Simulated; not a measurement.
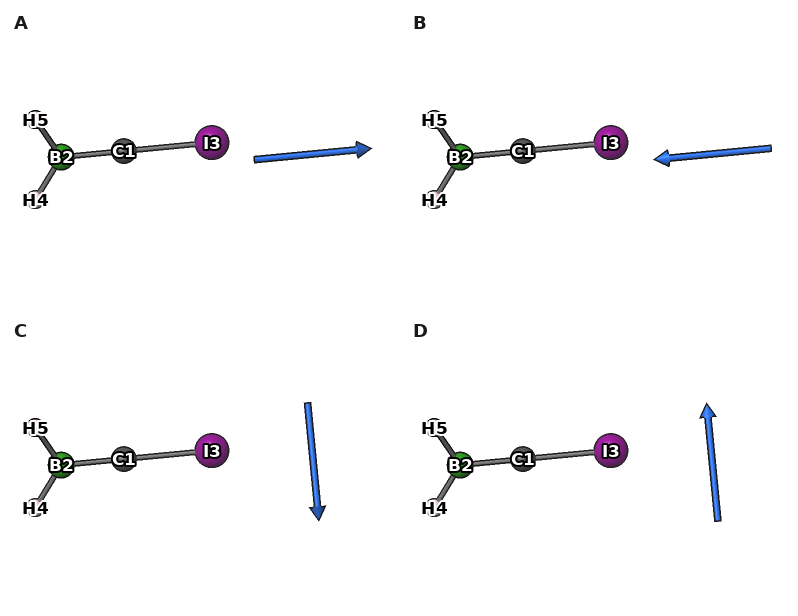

The same molecule four times, each with an arrow. The computed structure is the end point of a PBE0-D4/def2-TZVP optimisation. No frequency run is at hand to confirm it as a minimum. Method: RKS PBE0-D4/def2-TZVP, core potentials on I.

**Which arrow points along the dipole moment, from the negative to the positive end?**

A. The dipole moment is 2.29 D; it points from the side of H4, H5 to the side of I3 (the outermost atoms at the two ends).

Timing: the PBE0-D4/def2-TZVP run behind this (5 atoms in its input) needed 17 s of wall time on 2 threads of Arm Neoverse V1. The host was shared with other jobs. The program was a development build.
